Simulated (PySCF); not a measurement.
# Run report: C₄H₄F₄O₂, spin–spin coupling calculation

- system: C₄H₄F₄O₂
- method: HSE06/IGLO-II indirect spin-spin coupling, non-relativistic, gas phase (PySCF 2.14.0)

The geometry comes from this level: GFN2-xTB. Figures and captions count atoms from 1; the log counts them from 0 in places.

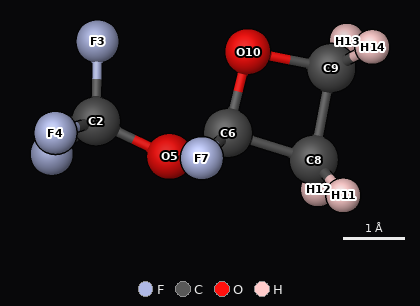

*The structure as given in the input (ball-and-stick view, seen at a tilt; atoms are numbered from 1 in the order of the input).*

Results in brief:

- outcome: converged
- total energy: −704.195048 hartree
- HOMO: −8.59 eV
- LUMO: 0.89 eV
- dipole moment: 4.19 D
- hardware: 1 CPU thread, shared host
- wall time: 1.8 min
- peak memory: 1.2 GiB

Notes:

Settings chosen away from the usual ones: HSE06/IGLO-II.

Input file:
```
{"job": {"kind": "j", "xc": "HSE06", "basis": "IGLO-II"}, "charge": 0, "multiplicity": 1}
F      2.775274    -0.407824     1.702010
C      2.106689     0.049719     0.647883
F      2.018002     1.372383     0.788211
F      2.864638    -0.169007    -0.423269
O      0.919484    -0.571511     0.620026
C      0.019864    -0.271596    -0.410611
F      0.556492    -0.728654    -1.575964
C     -1.400668    -0.748126    -0.128043
C     -1.738856     0.745150    -0.249467
O     -0.351379     1.051802    -0.507928
H     -1.802831    -1.391699    -0.904015
H     -1.522469    -1.190517     0.854738
H     -2.082241     1.233529     0.662260
H     -2.362678     1.025878    -1.097996
```

The first line tells a small driver script what to run in PySCF; the rest is the geometry in Å.

Run as:
```bash
OMP_NUM_THREADS=1 python <driver script> task.json out
```

Output:
```
coarse grid: 13344 points
cycle   1  E = -703.8884931674  dE =  2.031e+00  |g| = 1.299e+00  |ddm| = 3.080e+00
cycle   2  E = -703.5595393991  dE =  3.290e-01  |g| = 1.988e+00  |ddm| = 1.593e+00
cycle   3  E = -704.1578697490  dE = -5.983e-01  |g| = 1.253e-01  |ddm| = 1.015e+00
cycle   4  E = -704.1589859132  dE = -1.116e-03  |g| = 9.836e-02  |ddm| = 1.220e-01
cycle   5  E = -704.1605576375  dE = -1.572e-03  |g| = 1.065e-02  |ddm| = 6.002e-02
cycle   6  E = -704.1605753698  dE = -1.773e-05  |g| = 4.671e-03  |ddm| = 9.671e-03
cycle   7  E = -704.1605793119  dE = -3.942e-06  |g| = 8.309e-04  |ddm| = 3.089e-03
final grid: 135152 points
cycle   8  E = -704.1950255843  dE = -1.730e-04  |g| = 1.297e-02  |ddm| = 2.857e-02
cycle   9  E = -704.1950014164  dE =  2.417e-05  |g| = 1.809e-02  |ddm| = 1.403e-02
cycle  10  E = -704.1950471820  dE = -4.577e-05  |g| = 1.412e-03  |ddm| = 9.141e-03
cycle  11  E = -704.1950474415  dE = -2.594e-07  |g| = 7.487e-04  |ddm| = 1.175e-03
cycle  12  E = -704.1950475205  dE = -7.901e-08  |g| = 1.360e-04  |ddm| = 4.219e-04
cycle  13  E = -704.1950475097  dE =  1.076e-08  |g| = 3.227e-05  |ddm| = 8.113e-05
cycle  14  E = -704.1950475235  dE = -1.379e-08  |g| = 1.192e-05  |ddm| = 2.656e-05
cycle  15  E = -704.1950475235  dE = -1.728e-11  |g| = 2.739e-06  |ddm| = 7.477e-06
```

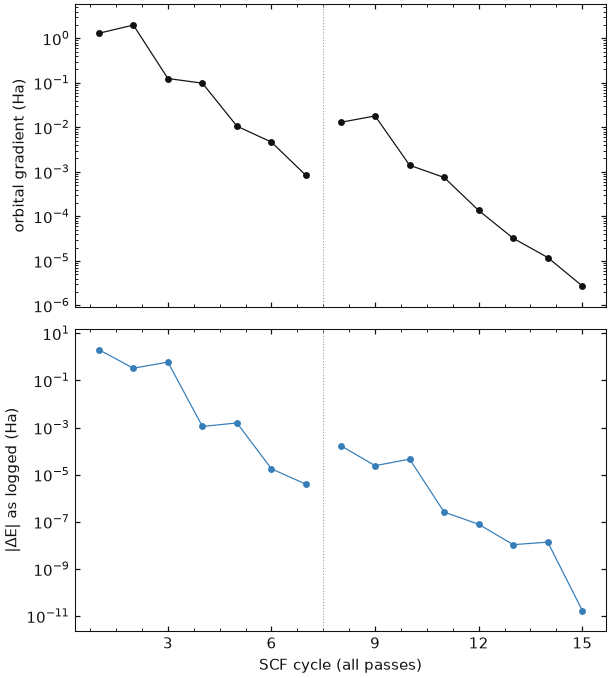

*Convergence of the self-consistent field: orbital gradient and size of the energy change against the SCF cycle. The dotted line marks the change from a coarse to the final integration grid.*

The first 7 cycles use a coarse grid, the final grid takes over at cycle 8, and the field converges after 15 cycles in all.

```
converged SCF energy = -704.1950475235

Indirect spin-spin couplings (Hz)
  i      j    bonds     total        FC       PSO       DSO        SD
  0 F    1 C    1   -325.135  -295.224   -37.882     1.702     6.269
  0 F    2 F    2     31.192    58.186   -64.666    -0.067    37.739
  0 F    3 F    2     29.640    57.316   -64.655    -0.075    37.054
  0 F    4 O    2    -46.479   -52.922     7.122    -0.119    -0.560
  0 F    5 C    3      3.789     2.073     0.750    -0.304     1.271
  0 F    6 F    4      2.774     6.246    -2.620    -1.171     0.320
  0 F    7 C    4      0.424     0.365     0.215    -0.229     0.073
  0 F    8 C    5      0.299     0.324     0.254    -0.273    -0.006
  0 F    9 O    4     -1.070    -1.353     0.260     0.152    -0.129
  0 F   10 H    5      0.301     0.290     1.051    -1.095     0.054
  0 F   12 H    6     -0.163    -0.097     0.615    -0.651    -0.031
  0 F   13 H    6      0.524     0.586     1.145    -1.224     0.017
  1 C    2 F    1   -359.504  -329.768   -37.512     1.759     6.016
  1 C    3 F    1   -361.435  -331.068   -37.972     1.763     5.842
  1 C    6 F    3     -1.881    -1.558    -0.401     0.236    -0.157
  1 C   10 H    4      0.665     0.671     0.276    -0.281         -
  1 C   11 H    4      0.156     0.109     0.160    -0.113         -
  2 F    3 F    2    -13.191    52.394  -101.555     0.096    35.874
  2 F    4 O    2      5.593     1.766     7.445    -0.056    -3.561
  2 F    5 C    3     -1.128    -0.907    -0.310     0.201    -0.111
  2 F    6 F    4      2.338     1.357     1.029    -0.523     0.477
  2 F    7 C    4      1.179     1.193     0.183    -0.215     0.017
  2 F    8 C    5      0.641     0.812    -0.046    -0.117    -0.008
  2 F    9 O    4     -8.165    -7.698    -0.302    -0.232     0.067
  2 F   10 H    5     -0.377    -0.258     1.183    -1.284    -0.018
  2 F   12 H    6     -0.169    -0.010    -0.194     0.052    -0.017
  3 F    4 O    2      6.659     2.571     7.661    -0.050    -3.522
  3 F    5 C    3     -0.006     0.183    -0.227     0.176    -0.138
  3 F    6 F    4     29.361    22.336     3.078     1.256     2.691
  3 F    7 C    4      1.401     1.427     0.242    -0.274     0.006
  4 O    6 F    2     -2.574    -2.925     5.106    -0.115    -4.640
  4 O   10 H    3     -2.791    -2.798    -0.096     0.103         -
  4 O   11 H    3     -2.913    -2.820     0.160    -0.253         -
  4 O   12 H    4      0.326     0.321    -0.011     0.017         -
  4 O   13 H    4     -1.724    -1.760    -0.178     0.214         -
  5 C    6 F    1   -364.157  -352.596   -22.261     1.488     9.212
  5 C   10 H    2     -7.821    -8.027    -0.043     0.249         -
  5 C   11 H    2     -7.382    -7.597    -0.052     0.267         -
  5 C   12 H    3      4.179     4.370    -0.013    -0.178         -
  5 C   13 H    3      3.992     4.195    -0.011    -0.192         -
  6 F    7 C    2     25.946    24.844    -0.518     0.051     1.569
  6 F    8 C    3     -0.431     1.262    -1.277    -0.240    -0.176
  6 F    9 O    2    -32.252   -20.771    -5.534    -0.043    -5.904
  6 F   10 H    3      8.351     8.752    -0.455     0.704    -0.650
  6 F   11 H    3      9.439     9.464     1.387    -1.412     0.000
  6 F   12 H    4     11.223    11.691     1.316    -1.882     0.097
  6 F   13 H    4     -2.606    -2.149     0.376    -0.561    -0.272
  7 C   10 H    1    132.195   130.955     0.188     1.052         -
  7 C   11 H    1    130.528   129.280     0.190     1.059         -
  7 C   12 H    2     -2.528    -2.627     0.224    -0.124         -
  7 C   13 H    2     -2.797    -2.892     0.224    -0.130         -
  8 C   10 H    2     -3.996    -4.096     0.206    -0.107         -
  8 C   11 H    2     -3.755    -3.856     0.206    -0.105         -
  8 C   12 H    1    142.891   142.421    -0.549     1.018         -
  8 C   13 H    1    142.489   142.019    -0.541     1.011         -
  9 O   10 H    3     -0.042    -0.044    -0.205     0.207         -
  9 O   11 H    3     -0.335    -0.333    -0.205     0.203         -
  9 O   12 H    2     -6.463    -5.756    -0.740     0.033         -
  9 O   13 H    2     -6.567    -5.875    -0.729     0.037         -
 10 H   11 H    2    -13.661   -13.702     2.189    -2.148         -
 10 H   12 H    3      5.049     5.211     2.043    -2.206         -
 10 H   13 H    3      7.338     7.347    -0.221     0.212         -
 11 H   12 H    3      7.221     7.230    -0.246     0.237         -
 11 H   13 H    3      5.099     5.263     2.040    -2.203         -
 12 H   13 H    2     -7.130    -7.026     2.168    -2.272         -
```

Hardware used: one thread of Arm Neoverse V1. The machine was shared with other jobs.
